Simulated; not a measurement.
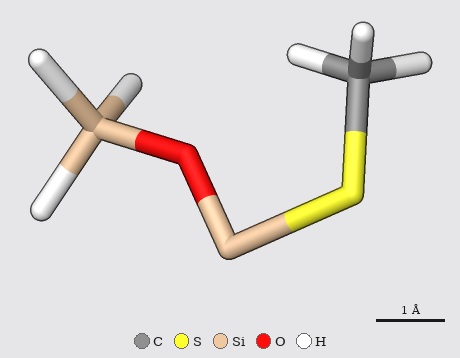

This is the input geometry for a relaxation of CH$_{6}$OSSi$_{2}$. A stick model, seen at a tilt.

The start comes from PBE-D4/def2-SVP.

These are results of an electronic-structure code, RKS PBE0-D4/def2-TZVP, not measurements.

Input file:
```yaml
crystal:
  periodic: [false, false, false]
  atoms:
    - {symbol: C, position_ang: [0.055182, 1.996651, -1.025809]}
    - {symbol: S, position_ang: [-0.508453, 0.879127, -2.364583]}
    - {symbol: Si, position_ang: [-0.608533, -1.127513, -1.538151]}
    - {symbol: O, position_ang: [-0.099550, -0.841968, 0.057710]}
    - {symbol: Si, position_ang: [0.129805, -1.721113, 1.479675]}
    - {symbol: H, position_ang: [0.255450, 1.412982, -0.107619]}
    - {symbol: H, position_ang: [-0.734302, 2.748131, -0.832604]}
    - {symbol: H, position_ang: [0.976540, 2.511978, -1.358194]}
    - {symbol: H, position_ang: [1.590731, -1.695582, 1.833697]}
    - {symbol: H, position_ang: [-0.323720, -3.147071, 1.300014]}
    - {symbol: H, position_ang: [-0.667550, -1.072625, 2.576465]}
basis:
  gaussian: {orbitals: def2-TZVP}
hamiltonian: {xc: pbe0, dispersion: d4}
relax: {f_tol: 0.005, max_steps: 150}
```

> Predict the outcome.

H9 moves most after the best rigid fit: 0.11 Å. By element the largest moves are H 0.11 Å, Si 0.08 Å, S 0.07 Å, O 0.05 Å, C 0.02 Å. Among the contacts that change: Si3–O4 1.699 → 1.654 Å, O4–Si5 1.687 → 1.647 Å, S2–Si3 2.172 → 2.139 Å, C1–S2 1.833 → 1.812 Å. The energy falls by 0.092 eV in 15 geometry steps. The largest force component goes from 0.92 to 0.0026 eV/Å. The forces were under the threshold at step 8 (counted from 0), but the run went on from there. The run took of the order of 4 core-minutes on a shared host.

The structure at the end:

```xyz
11

C     0.0722    1.9834   -1.0167
S    -0.5340    0.8640   -2.3055
Si   -0.6597   -1.1083   -1.4861
O    -0.1400   -0.8659    0.0655
Si    0.1267   -1.7095    1.4545
H     0.2340    1.4378   -0.0891
H    -0.6673    2.7679   -0.8616
H     1.0075    2.4290   -1.3527
H     1.5599   -1.5863    1.8163
H    -0.2214   -3.1417    1.2657
H    -0.7123   -1.1274    2.5302
```

The end point in the same view:

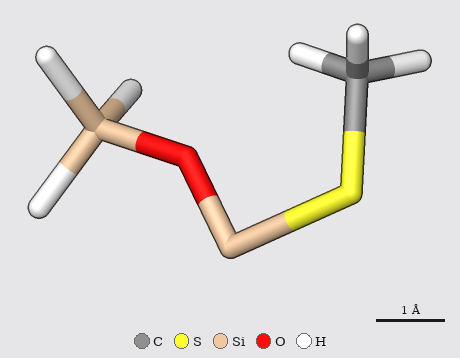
